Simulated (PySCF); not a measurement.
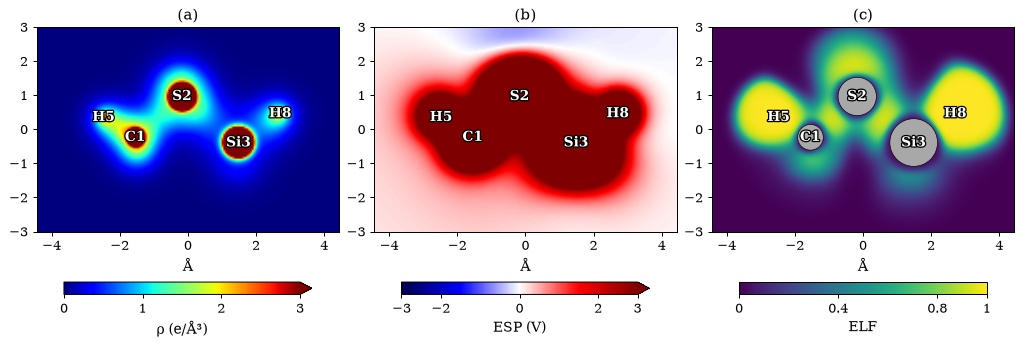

Figure. CH6SSi. (a) electron density; (b) electrostatic potential; (c) electron localisation function on the plane of atoms C1, S2 and Si3. Grey discs cover the atomic cores in the ELF map.

Geometry: PBE0-D3(BJ)/def2-SVP.

The calculation used PBE0/def2-SVPD, SCF density, gas phase in PySCF 2.14.0.

```xyz
9

C     1.2695    0.3907    0.1847
S     0.2085    0.5966   -1.2820
Si   -1.5332   -0.4485   -0.6130
H     1.4866   -0.6691    0.3796
H     2.2136    0.9072   -0.0339
H     0.8165    0.8476    1.0765
H    -1.2328   -1.8849   -0.3215
H    -2.5247   -0.3492   -1.7215
H    -2.0930    0.1668    0.6308
```

Question: What does the map show?

Answer: The section cuts through C, S, Si and H sites.
C–S (1.82 Å): ρ is about 1.2 e/Å³ halfway; the ELF peaks at about 0.90 between the atoms; a covalent bond.
Si–S (2.14 Å): ρ is about 0.82 e/Å³ halfway; the ELF peaks at about 0.95 between the atoms: a shared electron pair.
C–H (1.10 Å): ρ at the midpoint is about 1.9 e/Å³; the ELF climbs to about 1 towards the hydrogen, as it does in any bond to H: a covalent bond by its length.
Si–H (1.49 Å): ρ at the midpoint is about 0.77 e/Å³; the ELF climbs to about 1 towards the hydrogen.
The ELF also peaks beside S2, away from the bonds: lone-pair regions.
Outside the dense part of the molecule the potential is most negative (−0.6 V) near S2.

Run time: the TDDFT PBE0/def2-SVPD run behind this (9 atoms in its input) needed 12 s of wall time on one thread of Intel Xeon Platinum 8259CL, with a peak memory of 0.53 GiB. The host was shared with other jobs, which can slow a run.
